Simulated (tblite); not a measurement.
Run report: C4H11FO2Si, geometry relaxation (part 1 of 2)

The run: geometry relaxation of C4H11FO2Si, SMILES CC[Si](F)(OC)OC. Method and program: GFN2-xTB geometry optimisation, gas phase (tblite 0.8.0).

It belongs to a series of runs on one base structure; here: H on Si replaced by C2H5.

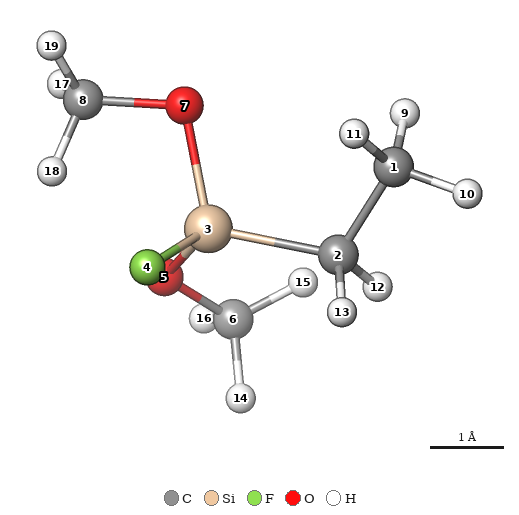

**Figure 1.** The input geometry (ball-and-stick view, seen at a tilt; atoms are numbered from 1 in the order of the input). Bond lengths as drawn: C–C 1.51 Å, C–H 1.09 to 1.14 Å, C–O 1.38 to 1.40 Å, C–Si 1.85 Å, F–Si 1.68 Å and O–Si 1.70 to 1.73 Å.

## Summary

| quantity | value |
| --- | --- |
| outcome | converged |
| total energy | −786.6154 eV |
| hardware | 1 CPU thread, shared host |
| wall time | 1.6 s |
| peak memory | 0.18 GiB |

## Input file
```
{"job": {"kind": "relax", "xc": "GFN2-xTB", "basis": "xTB"}, "charge": 0, "multiplicity": 1}
C     -2.235800    -0.873900    -0.513000
C     -1.508000     0.015300     0.464500
Si     0.326500    -0.259200     0.455500
F      0.665800    -1.260000     1.765500
O      1.249600     1.164700     0.471900
C      0.524300     2.331900     0.332400
O      0.855900    -1.151500    -0.932000
C      2.217400    -1.389500    -0.698100
H     -2.065600    -0.579200    -1.555600
H     -3.334300    -0.740700    -0.305500
H     -1.914000    -1.916800    -0.357800
H     -1.822300     1.049300     0.293100
H     -1.883500    -0.230500     1.510300
H      0.236200     2.738900     1.331700
H     -0.317000     2.291000    -0.359200
H      1.214700     3.107300    -0.080300
H      2.826000    -0.698100    -1.309300
H      2.436300    -1.165900     0.368600
H      2.518000    -2.424000    -0.890300
```

The first line tells a small driver script what to run in tblite; the rest is the geometry in Å.

Launched with:
```bash
OMP_NUM_THREADS=1 python <driver script> task.json out
```

## The program's output
```
step      E/eV     max force
  0    -785.45758    2.610
  1    -785.80111    1.543
  2    -785.92548    1.001
  3    -786.00044    0.954
  4    -786.07715    0.636
  5    -786.11356    0.539
  6    -786.17369    0.621
  7    -786.20813    0.552
  8    -786.23985    0.415
  9    -786.27052    0.388
 10    -786.30660    0.478
 11    -786.34038    0.478
 12    -786.36641    0.349
 13    -786.38343    0.345
 14    -786.39689    0.282
 15    -786.40916    0.262
 16    -786.41780    0.211
 17    -786.42383    0.187
 18    -786.42973    0.148
 19    -786.43615    0.203
 20    -786.44156    0.175
 21    -786.44491    0.140
 22    -786.44722    0.136
 23    -786.45000    0.123
 24    -786.45336    0.155
 25    -786.45634    0.130
 26    -786.45852    0.120
 27    -786.46056    0.106
 28    -786.46318    0.160
 29    -786.46665    0.194
 30    -786.47075    0.177
 31    -786.47526    0.175
 32    -786.48064    0.202
 33    -786.48746    0.214
 34    -786.49506    0.228
 35    -786.50262    0.221
 36    -786.51027    0.225
 37    -786.51661    0.210
 38    -786.52183    0.169
 39    -786.52649    0.137
 40    -786.53073    0.161
 41    -786.53506    0.168
 42    -786.53948    0.176
 43    -786.53805    0.293
 44    -786.54634    0.124
 45    -786.54873    0.087
 46    -786.55176    0.080
 47    -786.55288    0.071
 48    -786.55453    0.074
 49    -786.55537    0.064
 50    -786.55626    0.067
 51    -786.55686    0.070
 52    -786.55786    0.089
 53    -786.55911    0.088
 54    -786.56068    0.080
 55    -786.56226    0.090
 56    -786.56377    0.091
 57    -786.56522    0.080
 58    -786.56674    0.094
 59    -786.56828    0.088
 60    -786.56961    0.068
 61    -786.57067    0.070
 62    -786.57154    0.062
 63    -786.57230    0.098
 64    -786.57307    0.063
 65    -786.57384    0.050
 66    -786.57449    0.042
 67    -786.57473    0.046
 68    -786.57514    0.051
 69    -786.57548    0.050
 70    -786.57593    0.041
 71    -786.57640    0.045
 72    -786.57694    0.053
 73    -786.57752    0.059
 74    -786.57811    0.068
 75    -786.57863    0.050
 76    -786.57901    0.036
 77    -786.57928    0.036
 78    -786.57954    0.035
 79    -786.57986    0.042
 80    -786.58025    0.045
 81    -786.58072    0.056
 82    -786.58132    0.064
 83    -786.58211    0.075
 84    -786.58316    0.081
 85    -786.58443    0.073
 86    -786.58550    0.078
 87    -786.58637    0.075
 88    -786.58697    0.057
 89    -786.58761    0.043
 90    -786.58808    0.052
 91    -786.58870    0.059
 92    -786.58916    0.044
 93    -786.58953    0.047
 94    -786.58981    0.044
 95    -786.59003    0.031
 96    -786.59020    0.023
 97    -786.59032    0.022
 98    -786.59040    0.018
 99    -786.59046    0.020
100    -786.59052    0.021
101    -786.59061    0.023
102    -786.59072    0.026
103    -786.59082    0.020
104    -786.59089    0.014
105    -786.59094    0.015
106    -786.59099    0.021
107    -786.59106    0.028
108    -786.59118    0.034
109    -786.59133    0.035
110    -786.59155    0.044
111    -786.59189    0.056
112    -786.59247    0.066
113    -786.59338    0.074
114    -786.59449    0.068
115    -786.59549    0.071
116    -786.59259    0.240
117    -786.59627    0.053
118    -786.59652    0.039
119    -786.59718    0.050
120    -786.59737    0.035
121    -786.59755    0.045
122    -786.59763    0.024
123    -786.59771    0.023
124    -786.59780    0.017
125    -786.59785    0.025
126    -786.59790    0.019
127    -786.59798    0.023
128    -786.59805    0.025
129    -786.59818    0.028
130    -786.59834    0.027
131    -786.59857    0.037
132    -786.59884    0.036
133    -786.59912    0.047
134    -786.59901    0.100
135    -786.59937    0.079
136    -786.59973    0.029
137    -786.59992    0.027
138    -786.60003    0.098
139    -786.60047    0.045
140    -786.60061    0.021
141    -786.60072    0.026
142    -786.60080    0.014
143    -786.60088    0.016
144    -786.60090    0.014
145    -786.60093    0.013
146    -786.60096    0.014
147    -786.60100    0.017
148    -786.60107    0.016
149    -786.60115    0.019
150    -786.60123    0.018
151    -786.60131    0.023
152    -786.60141    0.029
153    -786.60159    0.036
154    -786.60188    0.039
155    -786.60222    0.037
156    -786.60250    0.036
157    -786.60279    0.036
158    -786.60302    0.042
159    -786.60319    0.034
160    -786.60338    0.030
161    -786.60354    0.036
162    -786.60363    0.027
163    -786.60373    0.022
164    -786.60382    0.023
165    -786.60392    0.024
166    -786.60404    0.024
167    -786.60423    0.032
168    -786.60452    0.034
169    -786.60492    0.050
170    -786.60545    0.068
171    -786.60612    0.068
172    -786.60668    0.106
173    -786.60779    0.061
174    -786.60866    0.081
175    -786.60947    0.099
176    -786.60982    0.099
177    -786.61045    0.061
178    -786.61079    0.060
179    -786.61121    0.051
180    -786.61197    0.045
181    -786.61225    0.084
182    -786.61275    0.045
183    -786.61301    0.029
184    -786.61323    0.040
185    -786.61338    0.029
186    -786.61360    0.048
187    -786.61382    0.038
188    -786.61394    0.023
189    -786.61401    0.025
190    -786.61408    0.017
191    -786.61413    0.023
192    -786.61422    0.020
193    -786.61436    0.023
194    -786.61453    0.030
195    -786.61468    0.034
196    -786.61483    0.030
197    -786.61494    0.040
198    -786.61503    0.024
199    -786.61512    0.025
200    -786.61521    0.025
201    -786.61527    0.016
202    -786.61533    0.013
203    -786.61536    0.011
204    -786.61537    0.013
205    -786.61539    0.007
```

## Trajectory as extended XYZ (Å, eV, eV/Å), 12 of the 206 frames kept, from step=0 to step=205
```
19
Properties=species:S:1:pos:R:3:forces:R:3 step=0 energy=-785.45758
C    -2.2358   -0.8739   -0.5130   -1.2600  -0.2890  -0.0610
C    -1.5080    0.0153    0.4645   -0.7840   0.0510   1.2910
Si    0.3265   -0.2592    0.4555    1.4390  -0.6310  -1.0010
F     0.6658   -1.2600    1.7655   -0.1550   1.1030  -1.0590
O     1.2496    1.1647    0.4719   -1.1600  -2.1510   0.1690
C     0.5243    2.3319    0.3324    0.7550   2.3640   0.2740
O     0.8559   -1.1515   -0.9320   -0.7810   1.0380   2.2640
C     2.2174   -1.3895   -0.6981    1.1890   0.2910   0.3890
H    -2.0656   -0.5792   -1.5556    0.1230  -0.1820   0.3800
H    -3.3343   -0.7407   -0.3055    0.8990  -0.5220  -0.3550
H    -1.9140   -1.9168   -0.3578   -0.4400   0.4850  -0.2600
H    -1.8223    1.0493    0.2931    0.2470  -0.1710   0.0660
H    -1.8835   -0.2305    1.5103    0.4130   0.2430  -1.0810
H     0.2362    2.7389    1.3317   -0.2190  -0.4250  -0.5950
H    -0.3170    2.2910   -0.3592    0.0010  -0.1560   0.2550
H     1.2147    3.1073   -0.0803   -0.1960  -0.4720   0.1190
H     2.8260   -0.6981   -1.3093   -0.2010  -0.3490   0.1310
H     2.4363   -1.1659    0.3686    0.4890  -0.3530  -0.7430
H     2.5180   -2.4240   -0.8903   -0.3590   0.1260  -0.1850
19
Properties=species:S:1:pos:R:3:forces:R:3 step=19 energy=-786.43615
C    -2.3633   -0.9512   -0.5536    0.1190   0.0520   0.0680
C    -1.6005   -0.0963    0.4612    0.0540  -0.0320  -0.0900
Si    0.2963   -0.2429    0.5220   -0.1350   0.1510   0.0020
F     0.7344   -0.8805    1.9468   -0.0130   0.0150   0.0200
O     1.0321    1.2024    0.5681   -0.0120   0.1210  -0.0670
C     0.5738    2.5176    0.3826    0.0130  -0.1110   0.0080
O     0.9622   -1.1862   -0.6124   -0.0050   0.0210   0.0410
C     2.3455   -1.4659   -0.7320   -0.0860  -0.0340  -0.0120
H    -2.1141   -0.6502   -1.5701   -0.0140  -0.0600   0.0740
H    -3.4353   -0.8217   -0.4001    0.0630  -0.0660  -0.0830
H    -2.1097   -2.0018   -0.4338   -0.0460   0.0480  -0.0180
H    -1.8519    0.9532    0.2710    0.0470  -0.1200   0.0610
H    -1.9853   -0.3194    1.4609    0.1000  -0.0040  -0.0920
H     0.2275    2.9268    1.3358    0.0220   0.0020  -0.0500
H    -0.2443    2.5550   -0.3432    0.0790   0.0210   0.0650
H     1.4114    3.1115    0.0101   -0.0450  -0.0180   0.0440
H     2.8095   -0.7834   -1.4451   -0.0690   0.1060   0.0290
H     2.8464   -1.3756    0.2304    0.0130  -0.0080  -0.0110
H     2.4554   -2.4822   -1.1061   -0.0840  -0.0830   0.0120
19
Properties=species:S:1:pos:R:3:forces:R:3 step=37 energy=-786.51661
C    -2.2214   -1.0343   -0.5948    0.0500   0.0820   0.0540
C    -1.6122   -0.1279    0.4802    0.0390  -0.0270   0.0030
Si    0.2850   -0.1167    0.5792   -0.0550  -0.0160   0.0230
F     0.6970   -0.5448    2.0916    0.0030  -0.0430   0.0270
O     1.0898    1.2783    0.3771   -0.1760   0.0610  -0.0970
C     0.6380    2.6091    0.4021    0.0030  -0.0550  -0.0320
O     0.8489   -1.2282   -0.4391    0.0330  -0.0520  -0.0270
C     2.1864   -1.5318   -0.7660   -0.0330   0.0430   0.0520
H    -1.8472   -0.7720   -1.5823   -0.0240  -0.0220   0.0630
H    -3.3063   -0.9341   -0.5928    0.0300  -0.0190  -0.0240
H    -1.9694   -2.0745   -0.3978    0.0210   0.0990  -0.0340
H    -1.9852    0.8928    0.3482    0.0780  -0.0950  -0.0710
H    -1.9941   -0.4529    1.4497    0.0190   0.0120   0.0040
H     0.2833    2.8870    1.3993    0.0230  -0.0470  -0.0860
H    -0.1694    2.7419   -0.3236    0.0220   0.0730   0.0870
H     1.4791    3.2456    0.1242   -0.0110  -0.0160   0.0270
H     2.5839   -0.7696   -1.4379    0.0040  -0.0070  -0.0240
H     2.7980   -1.5517    0.1364    0.0300  -0.0920  -0.0390
H     2.2059   -2.5070   -1.2612   -0.0550   0.1220   0.0940
19
Properties=species:S:1:pos:R:3:forces:R:3 step=56 energy=-786.56377
C    -2.1348   -1.0771   -0.6107   -0.0450   0.0030   0.0160
C    -1.6248   -0.1582    0.5004   -0.0180  -0.0270  -0.0260
Si    0.2595   -0.0745    0.6037    0.0240   0.0330  -0.0170
F     0.7069   -0.2297    2.1587    0.0030  -0.0150   0.0200
O     0.9429    1.3018    0.0932   -0.0150   0.0350  -0.0510
C     0.6477    2.6404    0.4004    0.0270   0.0030   0.0190
O     0.8282   -1.3003   -0.2609    0.0430   0.0240   0.0090
C     2.1137   -1.5695   -0.7596    0.0150  -0.0220  -0.0040
H    -1.7098   -0.7891   -1.5705   -0.0710   0.0040   0.0570
H    -3.2205   -1.0307   -0.6751    0.0000   0.0020  -0.0260
H    -1.8442   -2.1056   -0.4138    0.0150   0.0420   0.0080
H    -2.0173    0.8486    0.3389   -0.0080  -0.0320  -0.0200
H    -2.0312   -0.4873    1.4566   -0.0280  -0.0390  -0.0180
H     0.3459    2.7636    1.4413    0.0330  -0.0630   0.0190
H    -0.1551    3.0117   -0.2412    0.0120  -0.0520  -0.0280
H     1.5526    3.2175    0.2163    0.0200   0.0620  -0.0060
H     2.4567   -0.7479   -1.3899    0.0200   0.0060   0.0440
H     2.8202   -1.7219    0.0567    0.0180   0.0500   0.0300
H     2.0535   -2.4825   -1.3518   -0.0460  -0.0130  -0.0240
19
Properties=species:S:1:pos:R:3:forces:R:3 step=75 energy=-786.57863
C    -2.2070   -1.0718   -0.6104   -0.0160  -0.0100  -0.0260
C    -1.6368   -0.1665    0.4801   -0.0300  -0.0220  -0.0280
Si    0.2515   -0.0698    0.5397    0.0120  -0.0120   0.0050
F     0.6714   -0.1691    2.1095    0.0310   0.0120  -0.0030
O     0.9300    1.2964   -0.0100    0.0080   0.0110   0.0270
C     0.6729    2.6183    0.3931   -0.0050   0.0190   0.0080
O     0.8623   -1.3105   -0.2729    0.0000  -0.0100  -0.0060
C     2.1722   -1.5605   -0.7206    0.0030   0.0060  -0.0040
H    -1.8818   -0.7419   -1.5943   -0.0090   0.0130   0.0270
H    -3.2964   -1.0580   -0.5835    0.0410  -0.0280  -0.0030
H    -1.8633   -2.0932   -0.4720   -0.0180   0.0240   0.0130
H    -2.0393    0.8389    0.3409    0.0040   0.0070   0.0090
H    -2.0050   -0.5059    1.4488   -0.0050  -0.0190  -0.0140
H     0.4398    2.6713    1.4575    0.0140  -0.0070  -0.0110
H    -0.1676    3.0196   -0.1772   -0.0020   0.0170   0.0070
H     1.5643    3.2122    0.1900    0.0060  -0.0240  -0.0250
H     2.5333   -0.7234   -1.3187    0.0140   0.0000   0.0080
H     2.8473   -1.7129    0.1236   -0.0350   0.0100   0.0050
H     2.1423   -2.4639   -1.3310   -0.0150   0.0150   0.0100
```

Hardware used: one thread of Arm Neoverse V1. The machine was shared with other jobs.
